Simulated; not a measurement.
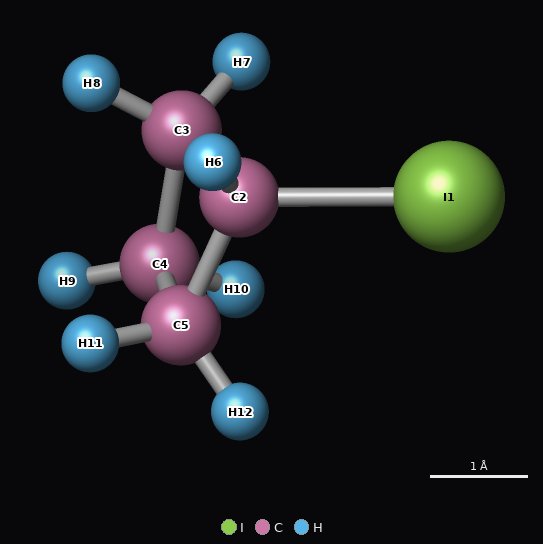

**Figure 1.** The structure as given in the input (ball-and-stick view, seen at a tilt; atoms are numbered from 1 in the order of the input). Bond lengths as drawn: C–C 1.54 Å, C–H 1.08 to 1.09 Å and C–I 2.18 Å.

# Nudged elastic band of C$_{4}$H$_{7}$I (part 1 of 2)

C$_{4}$H$_{7}$I, computed with RHF/def2-SVP.

The run did not end well. It belongs to a series of runs on one base structure; here: band between the two ends.

Input
```yaml
crystal:
  periodic: [false, false, false]
  atoms:
    - { symbol: I, position_ang: [-2.724994, -0.397925, -0.321055] }
    - { symbol: C, position_ang: [-0.753631, 0.518108, -0.460307] }
    - { symbol: C, position_ang: [-0.025069, 0.636094, 0.890661] }
    - { symbol: C, position_ang: [0.802184, -0.61324, 0.523977] }
    - { symbol: C, position_ang: [0.347639, -0.444466, -0.940449] }
    - { symbol: H, position_ang: [-0.929606, 1.423901, -1.030656] }
    - { symbol: H, position_ang: [-0.623428, 0.60748, 1.798885] }
    - { symbol: H, position_ang: [0.583759, 1.543116, 0.906324] }
    - { symbol: H, position_ang: [1.87374, -0.575602, 0.719861] }
    - { symbol: H, position_ang: [0.398945, -1.519129, 0.976488] }
    - { symbol: H, position_ang: [1.081531, 0.099901, -1.539346] }
    - { symbol: H, position_ang: [0.046031, -1.333539, -1.490283] }
basis:
  gaussian: { orbitals: def2-SVP }
hamiltonian:
  xc: hf
neb:
  order_check: false
  images: 7
  f_tol: 0.03
  max_iterations: 60
  final_atoms:
    - { symbol: I, position_ang: [-3.69643306, -1.46966161, -0.82148682] }
    - { symbol: C, position_ang: [0.25050458, 0.96964216, -0.59728345] }
    - { symbol: C, position_ang: [0.34939076, 0.82430411, 0.90722297] }
    - { symbol: C, position_ang: [0.963523, -0.5786914, 0.61098009] }
    - { symbol: C, position_ang: [0.77181309, -0.22531354, -0.84933549] }
    - { symbol: H, position_ang: [-0.10759863, 1.77286153, -1.22967553] }
    - { symbol: H, position_ang: [-0.59956618, 0.80958619, 1.44844789] }
    - { symbol: H, position_ang: [1.02177689, 1.5253983, 1.40653715] }
    - { symbol: H, position_ang: [1.9992872, -0.70613657, 0.9340859] }
    - { symbol: H, position_ang: [0.38003104, -1.42650518, 0.9774607] }
    - { symbol: H, position_ang: [-2.25270857, -0.79134715, -0.98824025] }
    - { symbol: H, position_ang: [0.99708088, -0.75943785, -1.76461315] }
  initial_path:
    images:
      - { positions_ang: [[-2.724994, -0.397925, -0.321055], [-0.753631, 0.518108, -0.460307], [-0.025069, 0.636094, 0.890661], [0.802184, -0.61324, 0.523977], [0.347639, -0.444466, -0.940449], [-0.929606, 1.423901, -1.030656], [-0.623428, 0.60748, 1.798885], [0.583759, 1.543116, 0.906324], [1.87374, -0.575602, 0.719861], [0.398945, -1.519129, 0.976488], [1.081531, 0.099901, -1.539346], [0.046031, -1.333539, -1.490283]] }
      - { positions_ang: [[-2.7375733, -0.50483725, -0.32905042], [-0.67455521, 0.54898819, -0.48268573], [-0.00192568, 0.65113764, 0.88750065], [0.81161606, -0.62651619, 0.55067446], [0.41854241, -0.43945532, -0.9325906], [-0.87104876, 1.44776742, -1.0634376], [-0.62334524, 0.6343384, 1.77358957], [0.65151799, 1.5377648, 0.94436768], [1.85308547, -0.62119261, 0.79861838], [0.34484296, -1.52151397, 0.98469312], [0.7937381, 0.15283453, -1.61141985], [0.1122062, -1.31461666, -1.48615967]] }
      - { positions_ang: [[-2.75015261, -0.6117495, -0.33704584], [-0.59547943, 0.57986839, -0.50506446], [0.02121763, 0.66618128, 0.8843403], [0.82104813, -0.63979239, 0.57737191], [0.48944583, -0.43444463, -0.92473221], [-0.81249151, 1.47163384, -1.09621919], [-0.62326248, 0.6611968, 1.74829414], [0.71927698, 1.5324136, 0.98241136], [1.83243095, -0.66678321, 0.87737576], [0.29074091, -1.52389894, 0.99289825], [0.50594519, 0.20576807, -1.68349369], [0.17838141, -1.29569431, -1.48203633]] }
      - { positions_ang: [[-2.76273191, -0.71866175, -0.34504126], [-0.51640364, 0.61074858, -0.52744319], [0.04436095, 0.68122493, 0.88117996], [0.83048019, -0.65306858, 0.60406937], [0.56034924, -0.42943395, -0.91687381], [-0.75393427, 1.49550026, -1.12900079], [-0.62317972, 0.6880552, 1.72299871], [0.78703597, 1.5270624, 1.02045504], [1.81177642, -0.71237382, 0.95613314], [0.23663887, -1.52628391, 1.00110337], [0.21815229, 0.2587016, -1.75556754], [0.24455661, -1.27677197, -1.477913]] }
      - { positions_ang: [[-2.77531122, -0.825574, -0.35303668], [-0.43732785, 0.64162877, -0.54982192], [0.06750426, 0.69626857, 0.87801961], [0.83991226, -0.66634478, 0.63076683], [0.63125265, -0.42442326, -0.90901542], [-0.69537703, 1.51936667, -1.16178239], [-0.62309696, 0.71491361, 1.69770328], [0.85479497, 1.5217112, 1.05849872], [1.79112189, -0.75796442, 1.03489052], [0.18253683, -1.52866888, 1.0093085], [-0.06964061, 0.31163514, -1.82764138], [0.31073181, -1.25784962, -1.47378966]] }
      - { positions_ang: [[-3.00559168, -0.9865959, -0.47014921], [-0.26536974, 0.72363212, -0.5616873], [0.13797589, 0.72827745, 0.88532045], [0.87081494, -0.64443143, 0.62582014], [0.66639276, -0.37464583, -0.89409544], [-0.54843243, 1.58274039, -1.17875567], [-0.61721427, 0.73858175, 1.63538944], [0.89654045, 1.52263297, 1.14550833], [1.84316322, -0.74500746, 1.00968936], [0.23191038, -1.50312795, 1.00134655], [-0.6154076, 0.03588956, -1.6177911], [0.48231908, -1.13324668, -1.54649554]] }
      - { positions_ang: [[-3.23587214, -1.1476178, -0.58726175], [-0.09341164, 0.80563547, -0.57355269], [0.20844751, 0.76028634, 0.89262129], [0.90171763, -0.62251809, 0.62087346], [0.70153287, -0.3248684, -0.87917546], [-0.40148783, 1.6461141, -1.19572896], [-0.61133157, 0.7622499, 1.57307559], [0.93828593, 1.52355475, 1.23251794], [1.89520455, -0.7320505, 0.98448821], [0.28128394, -1.47758703, 0.9933846], [-1.16117459, -0.23985601, -1.40794082], [0.65390635, -1.00864374, -1.61920141]] }
      - { positions_ang: [[-3.4661526, -1.30863971, -0.70437428], [0.07854647, 0.88763881, -0.58541807], [0.27891913, 0.79229523, 0.89992213], [0.93262032, -0.60060474, 0.61592678], [0.73667298, -0.27509097, -0.86425548], [-0.25454323, 1.70948782, -1.21270225], [-0.60544888, 0.78591805, 1.51076174], [0.98003141, 1.52447652, 1.31952754], [1.94724587, -0.71909353, 0.95928705], [0.33065749, -1.4520461, 0.98542265], [-1.70694158, -0.51560158, -1.19809053], [0.82549361, -0.88404079, -1.69190728]] }
      - { positions_ang: [[-3.69643306, -1.46966161, -0.82148682], [0.25050458, 0.96964216, -0.59728345], [0.34939076, 0.82430411, 0.90722297], [0.963523, -0.5786914, 0.61098009], [0.77181309, -0.22531354, -0.84933549], [-0.10759863, 1.77286153, -1.22967553], [-0.59956618, 0.80958619, 1.44844789], [1.02177689, 1.5253983, 1.40653715], [1.9992872, -0.70613657, 0.9340859], [0.38003104, -1.42650518, 0.9774607], [-2.25270857, -0.79134715, -0.98824025], [0.99708088, -0.75943785, -1.76461315]] }
```

Launched with:
```bash
dft run input.yaml --threads 2 --pin off --max-ram 3072MiB --backend cpu --events-out ev --progress --plain --runs-dir out
```

Output
```
Engine: dft, x86_64-unknown-linux-gnu
Functional definition: HF
  exchange = exact_x
  correlation = 0
1432 factors; integrals over basis functions are off by at most 2.9e-4 eV
mean field evaluation 1: about -12298.5939 eV, gradient 2.7e1 eV
mean field evaluation 2: about -12298.7537 eV, gradient 2.7e1 eV
mean field evaluation 4: about -12300.9319 eV, gradient 3.4e0 eV
mean field evaluation 8: about -12300.9678 eV, gradient 2.1e-1 eV
mean field -12300.96792864 eV, -452.0522334818 hartree, gradient 3.1e-5 eV, S^2 0.000000; 0 other end points of the search recorded, 0 dependent functions left out
the calculation of the forces begins
reference -12300.96792864 eV, -452.0522334818 hartree; 28, 28 occupied and 89, 89 virtual orbitals, 1432 factors
1432 factors; integrals over basis functions are off by at most 6.6e-4 eV
mean field evaluation 16: about -12300.0723 eV, gradient 3.3e0 eV
mean field -12300.10945278 eV, -452.0206850759 hartree, gradient 1.8e-5 eV, S^2 0.000000; 0 other end points of the search recorded, 0 dependent functions left out
[... from here on the field's lines of each further geometry are left out, up to the last ...]
NEB iter   1: max|band force component| = 4.678e0 eV/Å  barrier→ = 6.7990 eV  barrier← = 5.9405 eV  Δτ_max = 0.2000 Å  (355 SCF iters)
NEB iter   2: max|band force component| = 2.734e0 eV/Å  barrier→ = 6.3411 eV  barrier← = 5.4827 eV  Δτ_max = 0.2000 Å  (271 SCF iters)
NEB iter   3: max|band force component| = 4.813e0 eV/Å  barrier→ = 6.0133 eV  barrier← = 5.1548 eV  Δτ_max = 0.1045 Å  (273 SCF iters)
NEB iter   4: max|band force component| = 1.383e0 eV/Å  barrier→ = 5.7075 eV  barrier← = 4.8490 eV  Δτ_max = 0.2000 Å  (266 SCF iters)
NEB iter   5: max|band force component| = 2.837e0 eV/Å  barrier→ = 6.0938 eV  barrier← = 5.2354 eV  Δτ_max = 0.0993 Å  (270 SCF iters)
NEB iter   6: max|band force component| = 2.111e0 eV/Å  barrier→ = 5.9350 eV  barrier← = 5.0765 eV  Δτ_max = 0.0995 Å  (265 SCF iters)
NEB iter   7: max|band force component| = 8.214e-1 eV/Å  barrier→ = 5.8221 eV  barrier← = 4.9636 eV  Δτ_max = 0.1916 Å  (260 SCF iters)
NEB iter   8: max|band force component| = 1.696e0 eV/Å  barrier→ = 5.5061 eV  barrier← = 4.6476 eV  Δτ_max = 0.1020 Å  (261 SCF iters)
NEB iter   9: max|band force component| = 1.207e0 eV/Å  barrier→ = 5.2192 eV  barrier← = 4.3607 eV  Δτ_max = 0.1003 Å  (259 SCF iters)
NEB iter  10: max|band force component| = 9.175e-1 eV/Å  barrier→ = 5.2080 eV  barrier← = 4.3495 eV  Δτ_max = 0.1042 Å  (260 SCF iters)
NEB iter  11: max|band force component| = 1.964e0 eV/Å  barrier→ = 4.9783 eV  barrier← = 4.1198 eV  Δτ_max = 0.0500 Å  (264 SCF iters)
NEB iter  12: max|band force component| = 2.064e0 eV/Å  barrier→ = 4.8323 eV  barrier← = 3.9739 eV  Δτ_max = 0.0491 Å  (259 SCF iters)
NEB iter  13: max|band force component| = 2.005e0 eV/Å  barrier→ = 4.6587 eV  barrier← = 3.8003 eV  Δτ_max = 0.0855 Å  (272 SCF iters)
NEB iter  14: max|band force component| = 2.038e0 eV/Å  barrier→ = 4.3722 eV  barrier← = 3.5138 eV  Δτ_max = 0.2000 Å  (263 SCF iters)
NEB iter  15: max|band force component| = 2.065e0 eV/Å  barrier→ = 4.4552 eV  barrier← = 3.5968 eV  Δτ_max = 0.1006 Å  (271 SCF iters)
NEB iter  16: max|band force component| = 1.612e0 eV/Å  barrier→ = 4.4772 eV  barrier← = 3.6188 eV  Δτ_max = 0.0998 Å  (270 SCF iters)
NEB iter  17: max|band force component| = 1.619e0 eV/Å  barrier→ = 4.7604 eV  barrier← = 3.9019 eV  Δτ_max = 0.1000 Å  (281 SCF iters)
NEB iter  18: max|band force component| = 1.152e0 eV/Å  barrier→ = 4.8940 eV  barrier← = 4.0356 eV  Δτ_max = 0.0991 Å  (278 SCF iters)
NEB iter  19: max|band force component| = 1.895e0 eV/Å  barrier→ = 4.6083 eV  barrier← = 3.7498 eV  Δτ_max = 0.0500 Å  (282 SCF iters)
NEB iter  20: max|band force component| = 1.817e0 eV/Å  barrier→ = 4.4686 eV  barrier← = 3.6101 eV  Δτ_max = 0.1005 Å  (286 SCF iters)
NEB iter  21: max|band force component| = 1.306e0 eV/Å  barrier→ = 4.2618 eV  barrier← = 3.4033 eV  Δτ_max = 0.1002 Å  (284 SCF iters)
NEB iter  22: max|band force component| = 1.295e0 eV/Å  barrier→ = 3.9789 eV  barrier← = 3.1204 eV  Δτ_max = 0.1004 Å  (280 SCF iters)
NEB iter  23: max|band force component| = 1.369e0 eV/Å  barrier→ = 3.8019 eV  barrier← = 2.9434 eV  Δτ_max = 0.1960 Å  (286 SCF iters)
NEB iter  24: max|band force component| = 9.590e-1 eV/Å  barrier→ = 3.5929 eV  barrier← = 2.7344 eV  Δτ_max = 0.1985 Å  (284 SCF iters)
NEB iter  25: max|band force component| = 7.674e-1 eV/Å  barrier→ = 4.3507 eV  barrier← = 3.4922 eV  Δτ_max = 0.2000 Å  (288 SCF iters)
NEB iter  26: max|band force component| = 8.823e-1 eV/Å  barrier→ = 5.1736 eV  barrier← = 4.3152 eV  Δτ_max = 0.1010 Å  (290 SCF iters)
NEB iter  27: max|band force component| = 8.795e-1 eV/Å  barrier→ = 5.4281 eV  barrier← = 4.5697 eV  Δτ_max = 0.0501 Å  (284 SCF iters)
NEB iter  28: max|band force component| = 9.238e-1 eV/Å  barrier→ = 5.3388 eV  barrier← = 4.4803 eV  Δτ_max = 0.0497 Å  (277 SCF iters)
NEB iter  29: max|band force component| = 9.655e-1 eV/Å  barrier→ = 5.1511 eV  barrier← = 4.2926 eV  Δτ_max = 0.0983 Å  (275 SCF iters)
NEB iter  30: max|band force component| = 1.345e0 eV/Å  barrier→ = 4.8863 eV  barrier← = 4.0278 eV  Δτ_max = 0.1930 Å  (287 SCF iters)
NEB iter  31: max|band force component| = 2.022e0 eV/Å  barrier→ = 4.4433 eV  barrier← = 3.5848 eV  Δτ_max = 0.1988 Å  (290 SCF iters)
NEB iter  32: max|band force component| = 1.332e0 eV/Å  barrier→ = 4.3003 eV  barrier← = 3.4418 eV  Δτ_max = 0.0994 Å  (271 SCF iters)
NEB iter  33: max|band force component| = 9.545e-1 eV/Å  barrier→ = 4.0148 eV  barrier← = 3.1563 eV  Δτ_max = 0.0996 Å  (296 SCF iters)
NEB iter  34: max|band force component| = 9.544e-1 eV/Å  barrier→ = 3.7138 eV  barrier← = 2.8554 eV  Δτ_max = 0.0997 Å  (277 SCF iters)
NEB iter  35: max|band force component| = 8.508e-1 eV/Å  barrier→ = 3.5987 eV  barrier← = 2.7402 eV  Δτ_max = 0.1979 Å  (274 SCF iters)
NEB iter  36: max|band force component| = 3.199e0 eV/Å  barrier→ = 3.6215 eV  barrier← = 2.7630 eV  CI = image 1  Δτ_max = 0.2000 Å  (281 SCF iters)
NEB iter  37: max|band force component| = 1.954e0 eV/Å  barrier→ = 4.4806 eV  barrier← = 3.6221 eV  CI = image 1  Δτ_max = 0.1979 Å  (294 SCF iters)
NEB iter  38: max|band force component| = 9.965e-1 eV/Å  barrier→ = 4.2629 eV  barrier← = 3.4044 eV  CI = image 1  Δτ_max = 0.2000 Å  (283 SCF iters)
NEB iter  39: max|band force component| = 9.924e-1 eV/Å  barrier→ = 4.2510 eV  barrier← = 3.3925 eV  CI = image 1  Δτ_max = 0.1004 Å  (292 SCF iters)
NEB iter  40: max|band force component| = 3.671e-1 eV/Å  barrier→ = 4.1745 eV  barrier← = 3.3160 eV  CI = image 1  Δτ_max = 0.2000 Å  (297 SCF iters)
NEB iter  41: max|band force component| = 8.291e-1 eV/Å  barrier→ = 4.1708 eV  barrier← = 3.3123 eV  CI = image 1  Δτ_max = 0.0681 Å  (280 SCF iters)
NEB iter  42: max|band force component| = 2.917e-1 eV/Å  barrier→ = 4.1693 eV  barrier← = 3.3108 eV  CI = image 1  Δτ_max = 0.0998 Å  (270 SCF iters)
NEB iter  43: max|band force component| = 2.632e-1 eV/Å  barrier→ = 4.1691 eV  barrier← = 3.3107 eV  CI = image 1  Δτ_max = 0.0997 Å  (278 SCF iters)
NEB iter  44: max|band force component| = 2.681e-1 eV/Å  barrier→ = 4.1691 eV  barrier← = 3.3106 eV  CI = image 1  Δτ_max = 0.0501 Å  (272 SCF iters)
NEB iter  45: max|band force component| = 2.800e-1 eV/Å  barrier→ = 4.1691 eV  barrier← = 3.3106 eV  CI = image 1  Δτ_max = 0.0251 Å  (262 SCF iters)
NEB iter  46: max|band force component| = 1.781e-1 eV/Å  barrier→ = 4.1691 eV  barrier← = 3.3106 eV  CI = image 1  Δτ_max = 0.0251 Å  (246 SCF iters)
NEB iter  47: max|band force component| = 7.777e-2 eV/Å  barrier→ = 4.1691 eV  barrier← = 3.3106 eV  CI = image 1  Δτ_max = 0.0499 Å  (236 SCF iters)
NEB iter  48: max|band force component| = 7.583e-2 eV/Å  barrier→ = 4.1691 eV  barrier← = 3.3106 eV  CI = image 1  Δτ_max = 0.0499 Å  (249 SCF iters)
NEB iter  49: max|band force component| = 1.388e-1 eV/Å  barrier→ = 4.1691 eV  barrier← = 3.3106 eV  CI = image 1  Δτ_max = 0.0250 Å  (259 SCF iters)
NEB iter  50: max|band force component| = 9.596e-2 eV/Å  barrier→ = 4.1691 eV  barrier← = 3.3106 eV  CI = image 1  Δτ_max = 0.0250 Å  (256 SCF iters)
NEB iter  51: max|band force component| = 1.388e-1 eV/Å  barrier→ = 4.1691 eV  barrier← = 3.3106 eV  CI = image 1  Δτ_max = 0.0125 Å  (248 SCF iters)
NEB iter  52: max|band force component| = 1.106e-1 eV/Å  barrier→ = 4.1691 eV  barrier← = 3.3106 eV  CI = image 1  Δτ_max = 0.0125 Å  (227 SCF iters)
NEB iter  53: max|band force component| = 1.311e-1 eV/Å  barrier→ = 4.1691 eV  barrier← = 3.3106 eV  CI = image 1  Δτ_max = 0.0125 Å  (227 SCF iters)
NEB iter  54: max|band force component| = 1.511e-1 eV/Å  barrier→ = 4.1691 eV  barrier← = 3.3106 eV  CI = image 1  Δτ_max = 0.0250 Å  (223 SCF iters)
NEB iter  55: max|band force component| = 1.887e-1 eV/Å  barrier→ = 4.1691 eV  barrier← = 3.3106 eV  CI = image 1  Δτ_max = 0.0499 Å  (237 SCF iters)
NEB iter  56: max|band force component| = 2.331e-1 eV/Å  barrier→ = 4.1691 eV  barrier← = 3.3106 eV  CI = image 1  Δτ_max = 0.0500 Å  (252 SCF iters)
NEB iter  57: max|band force component| = 2.155e-1 eV/Å  barrier→ = 4.1691 eV  barrier← = 3.3106 eV  CI = image 1  Δτ_max = 0.0500 Å  (253 SCF iters)
NEB iter  58: max|band force component| = 2.160e-1 eV/Å  barrier→ = 4.1691 eV  barrier← = 3.3106 eV  CI = image 1  Δτ_max = 0.0500 Å  (266 SCF iters)
NEB iter  59: max|band force component| = 2.297e-1 eV/Å  barrier→ = 4.1691 eV  barrier← = 3.3106 eV  CI = image 1  Δτ_max = 0.0996 Å  (254 SCF iters)
the calculation of the forces begins
reference -12299.76575674 eV, -452.0080544796 hartree; 28, 28 occupied and 89, 89 virtual orbitals, 1428 factors
these checks for a lower state are left out or cut short: starts, cluster_reference, orbital_swaps, neighbouring_geometries, increment
1428 factors; integrals over basis functions are off by at most 6.4e-4 eV
mean field evaluation 3328: about -12300.0827 eV, gradient 9.8e-1 eV
mean field -12300.08716559 eV, -452.0198660371 hartree, gradient 2.9e-5 eV, S^2 0.000000; 0 other end points of the search recorded, 0 dependent functions left out
the calculation of the forces begins
reference -12300.08716559 eV, -452.0198660371 hartree; 28, 28 occupied and 89, 89 virtual orbitals, 1428 factors
NEB iter  60: max|band force component| = 3.007e-1 eV/Å  barrier→ = 4.1691 eV  barrier← = 3.3106 eV  CI = image 1  Δτ_max = 0.1997 Å  (264 SCF iters)
```

The run behind this (12 atoms in its input) lasted 24 min of wall time on 2 threads of Intel Xeon Platinum 8175M (Skylake/Cascade Lake), with a peak memory of 0.32 GiB. The host was shared, and the program was a development build.
